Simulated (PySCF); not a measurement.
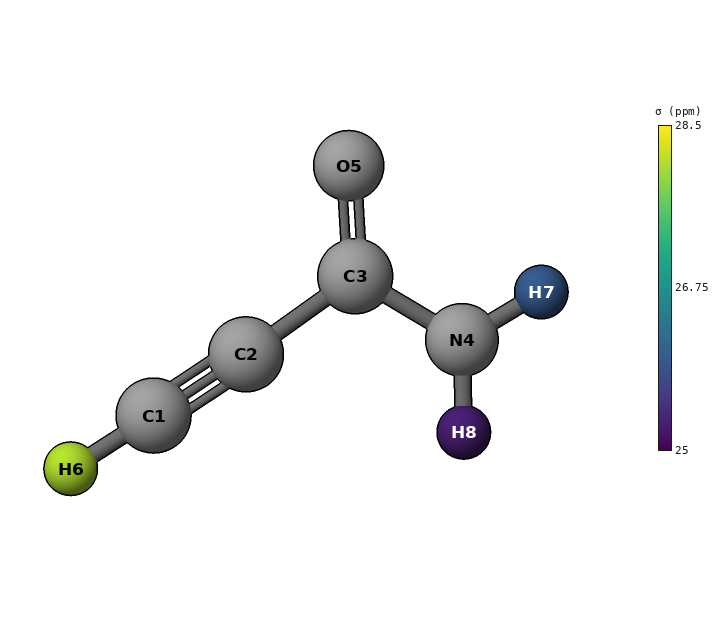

Atoms are coloured by their isotropic NMR shieldings (H only, the others grey). The computed structure is the end point of a PBE0-D3(BJ)/def2-SVP optimisation. No frequency run is at hand to confirm it as a minimum. Method: GIAO PBE0/pcSseg-1 NMR shielding, non-relativistic, IEF-PCM water (PySCF 2.14.0).

List the isotropic NMR shieldings of the H atoms.

```
atom  σ (ppm)
  H6    28.08
  H7    25.99
  H8    25.31
```

Time and hardware: the PBE0/pcSseg-1 NMR shielding run behind this (8 atoms in its input) took 4.6 s (wall time) on one thread of Intel Xeon Platinum 8488C, with a peak memory of 0.5 GiB. The host was shared, so the time is rough.
